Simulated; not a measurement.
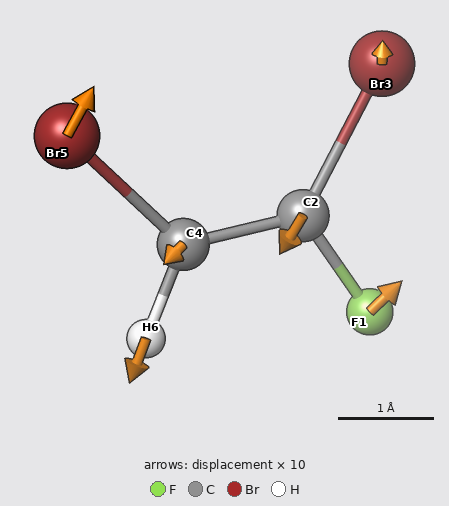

A relaxation of C₂HBr₂F (coarse preliminary run). The starting structure is drawn; orange arrows show the displacements, magnified 10 times. The two geometries are superimposed by the best rigid fit.

Style: ball-and-stick. Shown at a tilt.

The start comes from a force field.

Theory: RKS PBE-D4/def2-SVP.

Input file:
```yaml
crystal:
  periodic: [false, false, false]
  atoms:
    - {symbol: F, position_ang: [0.619000, -1.193400, 1.292300]}
    - {symbol: C, position_ang: [0.400800, -0.544200, 0.108100]}
    - {symbol: Br, position_ang: [1.156800, -1.264000, -1.367300]}
    - {symbol: C, position_ang: [-0.410300, 0.528000, 0.175100]}
    - {symbol: Br, position_ang: [-0.926900, 1.613300, -1.241600]}
    - {symbol: H, position_ang: [-0.804600, 0.869200, 1.113500]}
basis:
  gaussian: {orbitals: def2-SVP}
hamiltonian: {xc: pbe, dispersion: d4}
relax: {f_tol: 0.03, max_steps: 200}
```

> What happened in the run?

Over 5 accepted moves (6 points after the start) the energy falls by 10.9 kJ/mol. Largest force component: 2.1 eV/Å at the start, 0.024 eV/Å at the end. The line search rejected the trial step at point 3 of the run, counted from 0. The atom that moves furthest after the best rigid fit is Br5 (0.061 Å). Largest moves by element: Br 0.061 Å, C 0.053 Å, H 0.053 Å, F 0.049 Å. Some distances before and after: C2–Br3 1.807 → 1.881 Å, F1–C2 1.368 → 1.334 Å, Br3–Br5 3.555 → 3.522 Å, C4–H6 1.074 → 1.099 Å. Among the angles between lasting bonds that change: F1–C2–C4 115.5° → 120.6°, Br5–C4–H6 112.3° → 116.1°, F1–C2–Br3 116.8° → 113.5°.

Timing: a run of the calculation behind this (6 atoms in its input) took 9 s of wall time on 4 threads of Arm Neoverse V2. Command: `dft run in.yaml --threads 4 --pin off --events-out ev --progress --plain --max-ram 10444MiB`. The host was shared with other jobs. The program was a development build.
